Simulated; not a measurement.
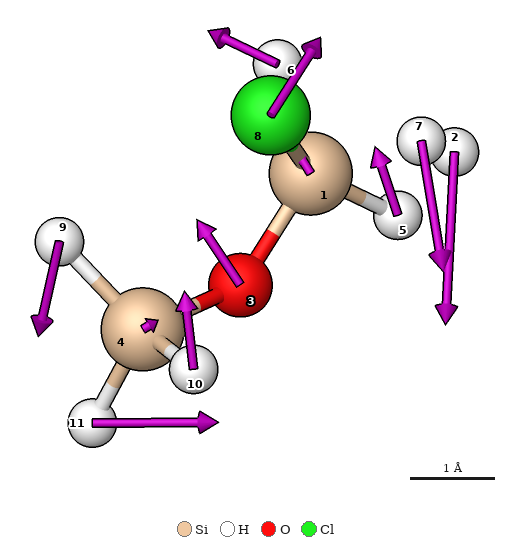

This is a relaxation of Si2H7OCl (started from a transition state, displaced along its imaginary mode). The starting structure is drawn; purple arrows show the displacements, at their true length. The two geometries are superimposed by the best rigid fit.

The picture is a ball-and-stick view, seen from a free direction.

All numbers below come from RKS PBE0-D4/def2-TZVP. (force threshold 0.005 eV/Å; at most 200 steps)

Describe the change and its energy.

After 98 accepted moves (105 points after the start) the energy has fallen by 2.639 eV. Largest force component: 8.4 eV/Å at the start, 0.0046 eV/Å at the end. The line search rejected the trial steps at points 10, 13, 15, 17, 41, 62, 103 of the run, counted from 0. The forces were under the threshold at step 14 (counted from 0), but the run went on from there. The largest move after the best rigid fit is that of H2, 2.17 Å. By element the largest moves are H 2.17 Å, Cl 1.29 Å, O 0.96 Å, Si 0.89 Å. Some distances before and after: Si1–H2 1.946 → 3.661 Å, Si1–H7 1.888 → 3.415 Å, Si4–Cl8 3.176 → 3.956 Å, Si1–Cl8 2.392 → 2.054 Å. Bond angles that change, for instance: H5–Si1–Cl8 147.2° → 107.3°, O3–Si1–H6 130.5° → 109.1°, H6–Si1–Cl8 88.6° → 107.6°. Among other motions, groups turn about O3–Si4 by about 105°. Cost: 9.6 min on 4 threads of AMD EPYC, with other jobs on the host.
